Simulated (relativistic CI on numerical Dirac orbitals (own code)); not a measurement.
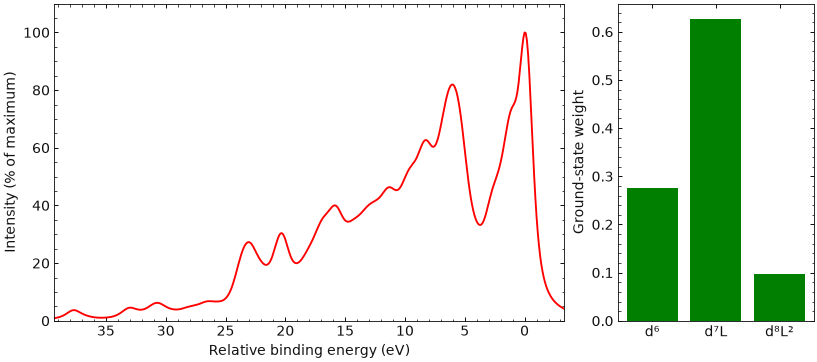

3p photoemission of nominal Ni⁴⁺ (d⁶) with Δ = −1.4, U_dd = 8.1, U_pd = 10.5, 10Dq = 1.65 (ligand 1), V(eg) = 1.75, V(t2g) = −0.88 eV, final-state hopping scaled by 0.9. Charge-transfer multiplet model of a cubic metal–ligand cluster, up to 2 ligand holes (L), atomic integrals computed for Dirac–Coulomb–Breit ions and scaled by 0.7, 300 K, Voigt broadening (Lorentzian 0.9 eV, Gaussian 0.8 eV). Energies are counted from the highest peak in the lower part of the range.

**What does the figure show?**

The main maxima lie at 0.0 eV (100), 6.0 eV (82), 8.3 eV (63), 11.3 eV (46), 15.9 eV (40), 20.3 eV (30) and 23.1 eV (27), heights in % of the largest. The ground state is 28 % d⁶, 63 % d⁷L and 10 % d⁸L², with 6.82 d electrons and S = 0.08.
